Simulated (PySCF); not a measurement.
**BH (SMILES [BH]): QCISD(T)/ccECP-cc-pVDZ (core potential)**

What is the energy change on altering one bond length of BH at QCISD(T)/ccECP-cc-pVDZ (core potential)? 

Program for the calculation: PySCF 2.14.0.

12 further runs of the same task are left out: 12 set aside as unsound or not needed.

**1. The molecule**

BH has 2 atoms, charge 0, and is taken as a singlet. As SMILES, `[BH]`. The bond length is the measured one.

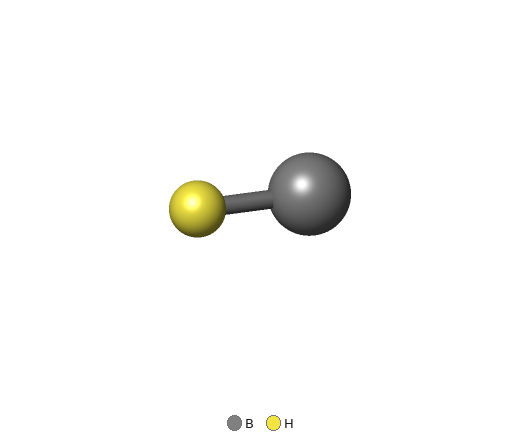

Viewed from a chosen angle; boron grey, hydrogen yellow.

**2. A single-point energy at QCISD(T)/ccECP-cc-pVDZ (core potential)**

Input file run.py:

```python
from pyscf import gto, scf, cc

mol = gto.M(
    atom='''
B      0.000000     0.000000     0.000000
H      0.000000     0.000000     2.328898
''',
    basis='ccecp-cc-pvdz',
    ecp='ccecp',
    max_memory=1860,
    verbose=3,
    unit='bohr',
)

myscf = scf.RHF(mol)
myscf.conv_tol = 1e-10
myscf.kernel()
if not myscf.converged:
    myscf = myscf.newton().run(myscf.mo_coeff, myscf.mo_occ)

mycc = cc.QCISD(myscf)
mycc.kernel()
e_t = mycc.qcisd_t()
e_final = mycc.e_tot + e_t
print('Final energy', e_final)
```

Run with:

```console
$ OMP_NUM_THREADS=1 python run.py
```

Standard output:

```text
converged SCF energy = -3.13914652911321
E(QCISD) = -3.227843539069545  E_corr = -0.08869700995633734
QCISD(T) correction = -0.00134384501276355
Final energy -3.229187384082309
```

Wall time 0.56 s (1 thread of Arm Neoverse V2, shared host); peak memory 0.12 GiB.

**3. The distorted shape, same level**

Input file run.py:

```python
from pyscf import gto, scf, cc

system = gto.M(
    atom='B 0.000000 0.000000 -0.246500; H 0.000000 0.000000 1.232400',
    ecp={'B': 'ccecp', 'H': 'ccecp'},
    basis='ccecp-cc-pvdz',
    max_memory=1860,
    verbose=3,
)

mf = scf.RHF(system)
mf.conv_tol = 1e-10
mf.kernel()
if not mf.converged:
    mf = mf.newton().run(mf.mo_coeff, mf.mo_occ)

mycc = cc.QCISD(mf)
mycc.kernel()
e_t = mycc.qcisd_t()
energy = mycc.e_tot + e_t
print('E = %.10f Eh' % energy)
```

Run with:

```console
$ OMP_NUM_THREADS=1 python run.py
```

Standard output:

```text
converged SCF energy = -3.12268734376269
E(QCISD) = -3.215642920992046  E_corr = -0.09295557722935748
QCISD(T) correction = -0.00152076081235921
E = -3.2171636818 Eh
```

Wall time 0.56 s (1 thread of Arm Neoverse V2, shared host); peak memory 0.12 GiB.

**4. Results**

Level: QCISD(T)/ccECP-cc-pVDZ (core potential).

```
                                                         quantity        value
                                        first shape: total energy  -3.22919 Eh
                first shape: dipole moment (Hartree–Fock density)       1.84 D
                 first shape: HOMO energy (Hartree–Fock orbitals)     -9.40 eV
                 first shape: LUMO energy (Hartree–Fock orbitals)      1.45 eV
               first shape: HOMO–LUMO gap (Hartree–Fock orbitals)     10.84 eV
                                  first shape: correlation energy    -90.0 mEh
                                      first shape: (T) correction    -1.34 mEh
                                       first shape: T1 diagnostic        0.014
                                    distorted shape: total energy  -3.21716 Eh
            distorted shape: dipole moment (Hartree–Fock density)       0.99 D
             distorted shape: HOMO energy (Hartree–Fock orbitals)     -9.56 eV
             distorted shape: LUMO energy (Hartree–Fock orbitals)      1.26 eV
           distorted shape: HOMO–LUMO gap (Hartree–Fock orbitals)     10.82 eV
                              distorted shape: correlation energy    -94.5 mEh
                                  distorted shape: (T) correction    -1.52 mEh
                                   distorted shape: T1 diagnostic        0.016
energy change with the B1–H2 bond stretched from 1.232 to 1.479 Å     0.327 eV
```

What this shows: With the B1–H2 bond stretched from 1.232 to 1.479 Å the energy rises by 0.33 eV (31.6 kJ/mol). The first shape isn't relaxed at this level, so the change isn't measured from a minimum. The triples (first shape) make up 1.5 % of the correlation energy. The triples (distorted shape) make up 1.6 % of the correlation energy.
